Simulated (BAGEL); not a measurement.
# CH7NOSi (SMILES CO[SiH2]N) at HF/6-31G(d) (density fitting with cc-pvqz-jkfit, spherical functions)

Aim: the energy change on altering one bond length of CH7NOSi at HF/6-31G* (density fitting with cc-pvqz-jkfit, spherical functions), from 2 runs. 

The calculation is run with BAGEL 1.2.2.

2 further runs of the same task are left out: 2 that didn't finish.

### 1 The molecule

The species is CH7NOSi (11 atoms), meant as a singlet with charge 0. As SMILES, `CO[SiH2]N`. The coordinates come from a PBE0-D4/def2-TZVP relaxation. This is one conformer, not always the lowest.

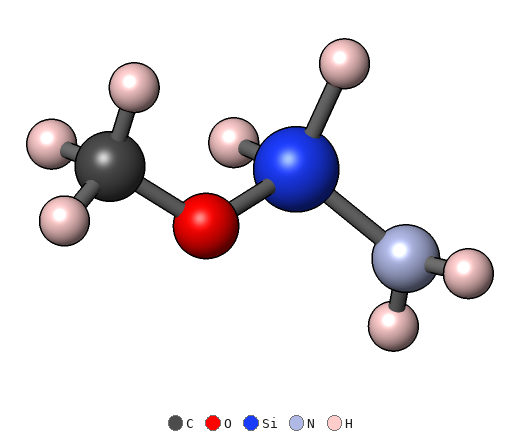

The structure, seen from a chosen angle (carbon dark grey, oxygen red, silicon blue, nitrogen light blue, hydrogen pink).

### 2 The energy at HF/6-31G(d) (density fitting with cc-pvqz-jkfit, spherical functions)

Input file calc.json:

```json
{ "bagel": [

{
  "title": "molecule",
  "basis": "6-31gs.json",
  "df_basis": "cc-pvqz-jkfit",
  "angstrom": true,
  "geometry": [
    { "atom": "C", "xyz": [      -0.655300,       1.711900,       0.500200 ] },
    { "atom": "O", "xyz": [      -0.610600,       0.508700,      -0.227100 ] },
    { "atom": "Si", "xyz": [       0.533800,      -0.642700,       0.054300 ] },
    { "atom": "N", "xyz": [       0.344700,      -2.006900,      -0.943700 ] },
    { "atom": "H", "xyz": [       0.258400,       2.302900,       0.362300 ] },
    { "atom": "H", "xyz": [      -1.501500,       2.301200,       0.142400 ] },
    { "atom": "H", "xyz": [      -0.790700,       1.531800,       1.573800 ] },
    { "atom": "H", "xyz": [       0.421900,      -1.079900,       1.472300 ] },
    { "atom": "H", "xyz": [       1.874600,      -0.055000,      -0.212100 ] },
    { "atom": "H", "xyz": [      -0.403400,      -2.661100,      -0.783300 ] },
    { "atom": "H", "xyz": [       0.593600,      -1.968000,      -1.918400 ] }
  ]
},

{ "title": "hf" },

{ "title": "print", "file": "orbitals.molden", "orbitals": true }

]}
```

The basis set 6-31G* is read from a file made from the Basis Set Exchange's data (not shown).

Started as:

```bash
$ BAGEL_NUM_THREADS=1 BAGEL calc.json > calc.out
```

Output:

```text
* using 1 threads per process

  ===============================================================
  ===============================================================

  *** Geometry ***

  { "atom" : "C", "xyz" : [     -1.238338,      3.235022,      0.945241 ] },
  { "atom" : "O", "xyz" : [     -1.153867,      0.961304,     -0.429157 ] },
  { "atom" : "Si", "xyz" : [      1.008736,     -1.214527,      0.102612 ] },
  { "atom" : "N", "xyz" : [      0.651389,     -3.792491,     -1.783335 ] },
  { "atom" : "H", "xyz" : [      0.488305,      4.351850,      0.684648 ] },
  { "atom" : "H", "xyz" : [     -2.837424,      4.348638,      0.269097 ] },
  { "atom" : "H", "xyz" : [     -1.494206,      2.894682,      2.974051 ] },
  { "atom" : "H", "xyz" : [      0.797275,     -2.040715,      2.782244 ] },
  { "atom" : "H", "xyz" : [      3.542481,     -0.103935,     -0.400811 ] },
  { "atom" : "H", "xyz" : [     -0.762316,     -5.028750,     -1.480222 ] },
  { "atom" : "H", "xyz" : [      1.121741,     -3.718981,     -3.625251 ] },

  Number of auxiliary basis functions:      823

  Since a DF basis is specified, we compute 2- and 3-index integrals:
    o Being stored without compression. Storage requirement is 0.036 GB

  Number of basis functions:       74
  Number of electrons      :       42

    * METHOD: MOLECULE                             0.83

  *** RHF ***

  === Nuclear Repulsion ===
   180.9155862652

      * DIIS with orbital gradients will be used.

  === RHF iteration (6-31gs.json) ===
      0       -459.97546288          0.02390385           0.15
      1       -460.14055263          0.01413466           0.15
      2       -460.21784099          0.00172701           0.15
      3       -460.21923937          0.00057683           0.15
      4       -460.21937324          0.00008180           0.15
      5       -460.21937730          0.00001948           0.15
      6       -460.21937755          0.00000768           0.15
      7       -460.21937760          0.00000190           0.15
      8       -460.21937761          0.00000050           0.15
      9       -460.21937761          0.00000020           0.15
     10       -460.21937761          0.00000006           0.15
     11       -460.21937761          0.00000002           0.15
     12       -460.21937761          0.00000001           0.15
    * SCF iteration converged.

    * Permanent dipole moment:
           (    0.134091,    -0.083202,     0.056648) a.u.

    * METHOD: HF                                   2.23

    * METHOD: PRINT                                0.01

  ===============================================================
```

Run time: 3.3 s. Hardware: 1 thread of Arm Neoverse V1, shared host; peak memory 0.15 GiB.

### 3 The distorted shape at the same level

Input file calc.json:

```json
{ "bagel": [

{
  "title": "molecule",
  "basis": "6-31gs.json",
  "df_basis": "cc-pvqz-jkfit",
  "angstrom": true,
  "geometry": [
    { "atom": "C", "xyz": [   -0.779751,    1.692450,    0.987555 ] },
    { "atom": "O", "xyz": [   -0.735051,    0.489250,    0.260255 ] },
    { "atom": "Si", "xyz": [    0.409349,   -0.662150,    0.541655 ] },
    { "atom": "N", "xyz": [    0.220249,   -2.026350,   -0.456345 ] },
    { "atom": "H", "xyz": [    0.133949,    2.283450,    0.849655 ] },
    { "atom": "H", "xyz": [   -1.625951,    2.281750,    0.629755 ] },
    { "atom": "H", "xyz": [   -0.915151,    1.512350,    2.061155 ] },
    { "atom": "H", "xyz": [    0.297449,   -1.099350,    1.959655 ] },
    { "atom": "H", "xyz": [    1.750149,   -0.074450,    0.275255 ] },
    { "atom": "H", "xyz": [   -0.527851,   -2.680550,   -0.295945 ] },
    { "atom": "H", "xyz": [    0.593600,   -1.968000,   -1.918400 ] }
  ]
},
{
  "title": "hf"
},
{
  "title": "print",
  "file": "orbitals.molden",
  "orbitals": true
}

]}
```

The basis set 6-31G* is read from a file made from the Basis Set Exchange's data (not shown).

Started as:

```bash
$ BAGEL_NUM_THREADS=1 BAGEL calc.json > calc.out
```

Output:

```text
* using 1 threads per process

  ===============================================================
  ===============================================================

  *** Geometry ***

  { "atom" : "C", "xyz" : [     -1.473516,      3.198267,      1.866208 ] },
  { "atom" : "O", "xyz" : [     -1.389045,      0.924549,      0.491811 ] },
  { "atom" : "Si", "xyz" : [      0.773557,     -1.251282,      1.023580 ] },
  { "atom" : "N", "xyz" : [      0.416210,     -3.829247,     -0.862367 ] },
  { "atom" : "H", "xyz" : [      0.253127,      4.315095,      1.605615 ] },
  { "atom" : "H", "xyz" : [     -3.072602,      4.311883,      1.190064 ] },
  { "atom" : "H", "xyz" : [     -1.729385,      2.857927,      3.895018 ] },
  { "atom" : "H", "xyz" : [      0.562097,     -2.077470,      3.703211 ] },
  { "atom" : "H", "xyz" : [      3.307302,     -0.140690,      0.520157 ] },
  { "atom" : "H", "xyz" : [     -0.997494,     -5.065505,     -0.559255 ] },
  { "atom" : "H", "xyz" : [      1.121741,     -3.718981,     -3.625251 ] },

  Number of auxiliary basis functions:      823

  Since a DF basis is specified, we compute 2- and 3-index integrals:
    o Being stored without compression. Storage requirement is 0.036 GB

  Number of basis functions:       74
  Number of electrons      :       42

    * METHOD: MOLECULE                             0.83

  *** RHF ***

  === Nuclear Repulsion ===
   178.9544384219

      * DIIS with orbital gradients will be used.

  === RHF iteration (6-31gs.json) ===
      0       -459.84961107          0.02484610           0.15
      1       -460.01499733          0.01608046           0.14
      2       -460.11761545          0.00179102           0.14
      3       -460.11960880          0.00034355           0.14
      4       -460.11969111          0.00012049           0.14
      5       -460.11970620          0.00003022           0.14
      6       -460.11970749          0.00000898           0.14
      7       -460.11970755          0.00000383           0.15
      8       -460.11970756          0.00000121           0.14
      9       -460.11970756          0.00000057           0.15
     10       -460.11970756          0.00000032           0.15
     11       -460.11970756          0.00000012           0.14
     12       -460.11970756          0.00000004           0.14
     13       -460.11970756          0.00000001           0.14
     14       -460.11970756          0.00000000           0.14
    * SCF iteration converged.

    * Permanent dipole moment:
           (    0.131754,    -0.091401,     0.082173) a.u.

    * METHOD: HF                                   2.46

    * METHOD: PRINT                                0.01

  ===============================================================
```

Wall time 3.6 s (1 thread of Arm Neoverse V1, shared host); peak memory 0.15 GiB.

### 4 Summary of results

Level: HF/6-31G* (density fitting with cc-pvqz-jkfit, spherical functions).

| quantity | value |
| --- | --- |
| first shape: total energy | -460.21938 Eh |
| first shape: dipole moment | 0.43 D |
| first shape: HOMO energy | -11.24 eV |
| first shape: LUMO energy | 4.79 eV |
| first shape: HOMO–LUMO gap | 16.03 eV |
| distorted shape: total energy | -460.11971 Eh |
| distorted shape: dipole moment | 0.46 D |
| distorted shape: HOMO energy | -11.14 eV |
| distorted shape: LUMO energy | 2.83 eV |
| distorted shape: HOMO–LUMO gap | 13.97 eV |
| energy change with the N4–H11 bond stretched from 1.007 to 1.510 Å | 2.712 eV |

With the N4–H11 bond stretched from 1.007 to 1.510 Å the energy rises by 2.71 eV (63 kcal/mol). The first shape isn't relaxed at this level, so the change isn't measured from a minimum.
